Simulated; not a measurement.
## Run report: Ni, single-point calculation

The run: single-point calculation of Ni (1 atom in the cell). Method and program: DFT, PBE, all-electron datasets made for the crystal.

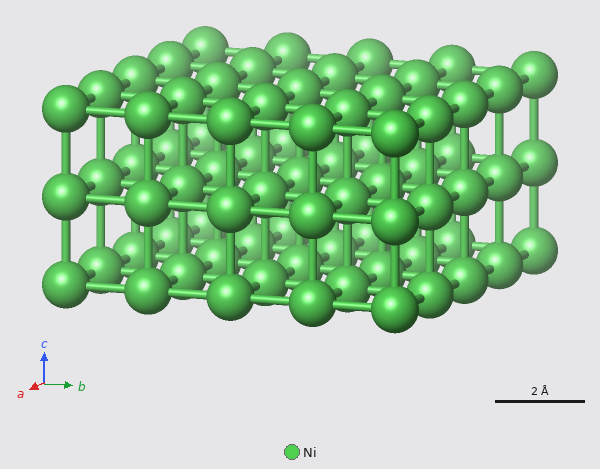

Figure 1. The input geometry (ball-and-stick view of the cell of the calculation, repeated 4 × 4 × 2, seen slightly off an axis). Near neighbours in the crystal (not all of them lie inside the picture): Ni has 6 Ni at 2.02 Å.

**Input**
```yaml
crystal:
  lattice:
    - [2.0200725915, 0.0, 0.0]
    - [0.0, 2.0200725915, 0.0]
    - [0.0, 0.0, 2.0200725915]
  atoms:
    - { symbol: Ni, position: [0.0, 0.0, 0.0], spin: 1.0 }
magnetization:
  spin_polarized: true
kpoints:
  mp_grid: { grid: [18, 18, 18] }
scf:
  max_iter: 50
hamiltonian:
  xc: pbe
  pseudopotentials: { kind: all_electron, datasets: crystal }
output:
  forces: true
  stress: true
  eigenvalues: true
```

Launch command:
```bash
dft run input.yaml --threads 1 --pin off --max-ram 3072MiB --backend cpu --events-out ev --progress --plain --runs-dir out
```

**Log**
```
Error: YAML parse error: `scf.occupations.method` is required: fixed only where the cell keeps a band gap throughout the run, explicit beside scf.occupations.values (under evaluate: without them), else a smearing such as fermi_dirac (scf.occupations.width is optional; its entry in the input reference gives the default)
```

**What the run reported**

```tsv
quantity	value
outcome	refused by the program
space group (tolerance 0.01 Å)	Pm-3m (221)
hardware	1 thread of Intel Xeon (Sapphire Rapids), 64 GiB of memory available, shared host
```

**Diagnosis**

A setting was made wrong on purpose: no occupation method (`scf.occupations`). The program refused the input: “YAML parse error: `scf.occupations.method` is required: fixed only where the cell keeps a band gap throughout the run, explicit beside scf.occupations.values (under evaluate: without them), else a smearing such as fermi_dirac (scf.occupations.width is optional; its entry in the input reference gives the default)”

Time and hardware: the run behind this lasted 0.02 s of wall time on one thread of Intel Xeon Platinum 8488C (Sapphire Rapids). The machine was shared with other jobs. The program was a development build.
